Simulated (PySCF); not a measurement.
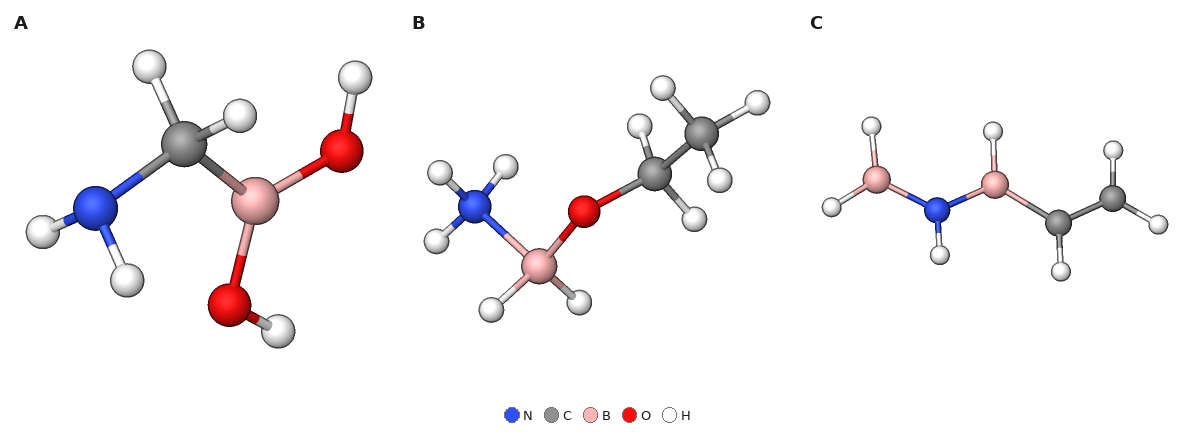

(Drawn from a calculation with PySCF.)

> Match each picture to its SMILES.
(1) BNBC=C
(2) NCB(O)O
(3) CCO[BH2-][NH3+]

A is (2), B is (3), C is (1).

Run times: 3 timed runs behind this (inputs of 11 to 15 atoms) needed 33 to 76 s of wall time each, on one thread of Arm Neoverse V1. The hosts were shared with other jobs.
